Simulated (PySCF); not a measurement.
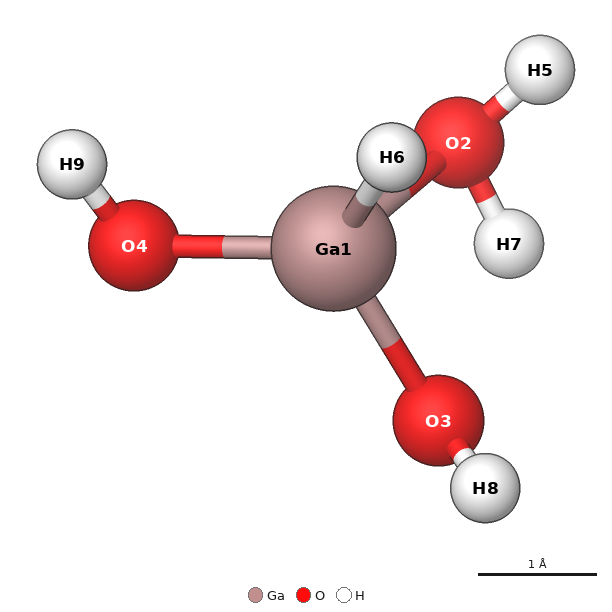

The view is orthographic, and the bar gives the scale. The computed structure is the end point of a PBE0-D4/def2-TZVP optimisation. No frequency run is at hand to confirm it as a minimum.

Give an XYZ file in the frame of the picture: x to the right, y up, z towards the viewer, origin at the mean of the atomic positions.

```xyz
9
GaH5O3
Ga  -0.34  -0.05   0.54
O    0.72   0.85  -1.09
O    0.55  -1.52  -0.09
O   -2.04  -0.03  -0.03
H    1.42   1.47  -0.84
H    0.15   0.72   1.81
H    1.15  -0.01  -1.26
H    0.95  -2.09   0.57
H   -2.57   0.66   0.37
```

Timing: the PBE0-D4/def2-TZVP run behind this (9 atoms in its input) took 9.2 min on 4 threads of Arm Neoverse V2. The host was shared with other jobs, which can slow a run.
